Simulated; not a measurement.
C9H12MoO3 (fac-Mo(C2H4)3(CO)3)

```xyz
25

Mo   -0.2918   -0.3021   -0.2972
C     0.2682   -0.4152    2.0498
C    -1.1194   -0.4914    2.0208
H     0.8674   -1.3302    2.1744
H     0.7703    0.5309    2.3021
H    -1.7439    0.3908    2.2284
H    -1.6345   -1.4611    2.1004
C    -0.2525   -0.4299   -2.2788
O    -0.2555   -0.5445   -3.4400
C     2.0449    0.2960   -0.4210
C     2.0399   -1.0931   -0.4717
H     2.1593    0.8805   -1.3468
H     2.2879    0.8198    0.5158
H     2.2577   -1.6976    0.4219
H     2.1286   -1.6244   -1.4318
C    -2.2738   -0.2980   -0.4258
O    -3.4347   -0.3219   -0.5406
C    -0.4540    2.0421    0.2615
C    -0.5068    2.0126   -1.1272
H    -1.3807    2.1503    0.8457
H     0.4793    2.3096    0.7793
H     0.3820    2.2354   -1.7369
H    -1.4691    2.0759   -1.6581
C    -0.3868   -2.2857   -0.2598
O    -0.4818   -3.4486   -0.2644
```

Geometry: PBE-D4/def2-SVP; core potentials replace the inner electrons of Mo.

Theory: RKS PBE0-D4/def2-TZVP.

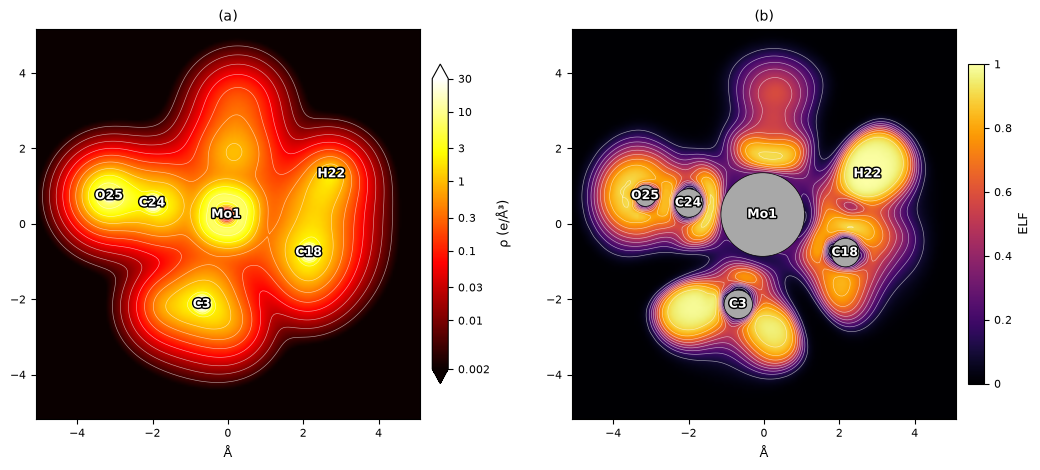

Figure 1. (a) electron density; (b) ELF on the plane of atoms C3, Mo1 and C18. Grey discs cover the atomic cores in the ELF map.

Describe what can be read from this map.

Atoms in the plane: Mo, C, H and O. C–O (1.17 Å): ρ is about 3.8 e/Å³ halfway; the ELF peaks at about 0.85 between the atoms (a multiple bond). C–Mo (1.99 Å): ρ at the midpoint is about 0.87 e/Å³; the ELF peaks at about 0.90 in the valence shell of C, 0.5 Å from its nucleus, and is about 0.20 at the midpoint. The ELF also peaks beside O25, away from the bonds: lone-pair regions.

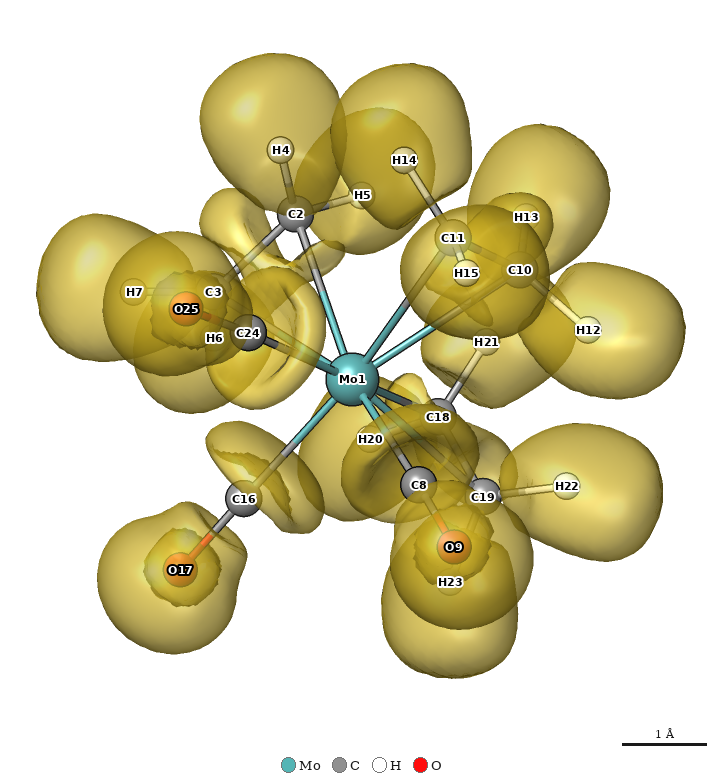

Figure 2. Isosurface of the electron localisation function at 0.75 (yellow), seen at an oblique angle. Core shells and regions of very low density are left out.

Identify the bonds, lone pairs and shells in this picture.

At this value the surface marks out three regions between bonded C–C atoms (shared pairs), twelve regions around hydrogen nuclei, three lobes of the valence shell of C pointing towards Mo (polar bonds) and three regions on O in which the atom's valence shell and bonds are merged. Profiles from the grid: C–C (1.39 Å): the ELF peaks at about 0.95 between the atoms: a covalent bond.

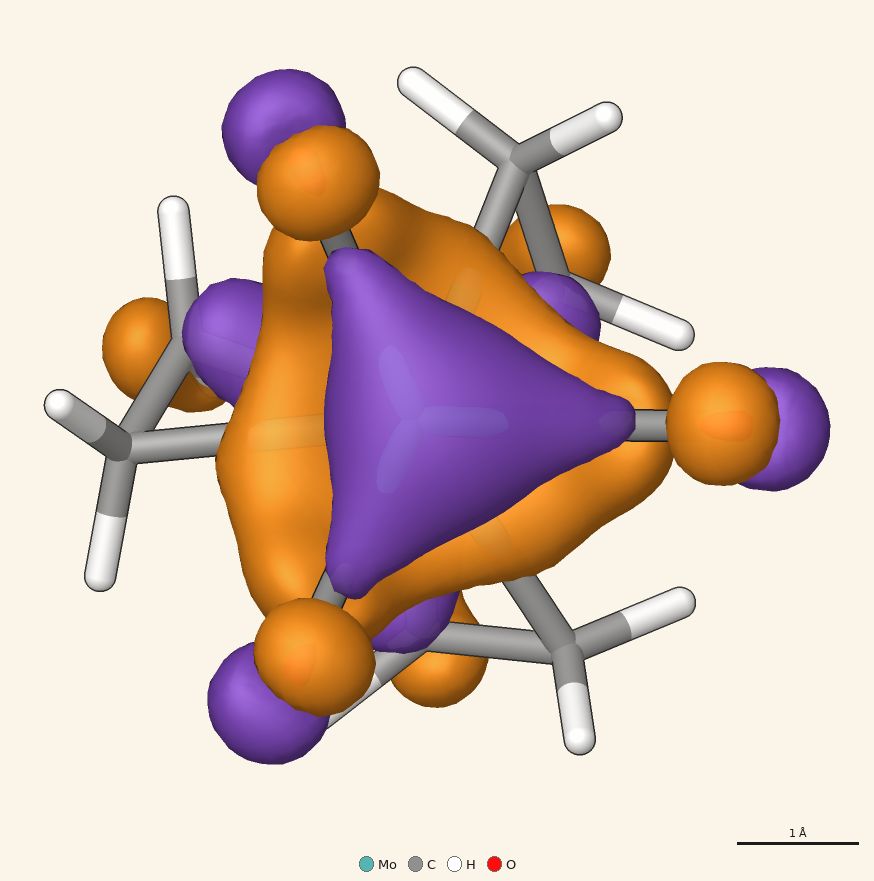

Figure 3. One frontier orbital at ±0.1 Å⁻³ᐟ² (orange and purple are the two phases), seen across its widest extent.

Which orbital is it: HOMO or LUMO?

The HOMO, at −6.28 eV. Its weight (Hirshfeld) is mainly on Mo1 (about 45 %).

Timing: the PBE0-D4/def2-TZVP single point behind this (25 atoms in its input) took 2.8 min on 4 threads of Intel Xeon at 2.5 GHz. Command: `dft run in.yaml --threads 4 --pin off --events-out ev --progress --plain --max-ram 9574MiB`. The host was shared, so the time is rough. The program was a development build.
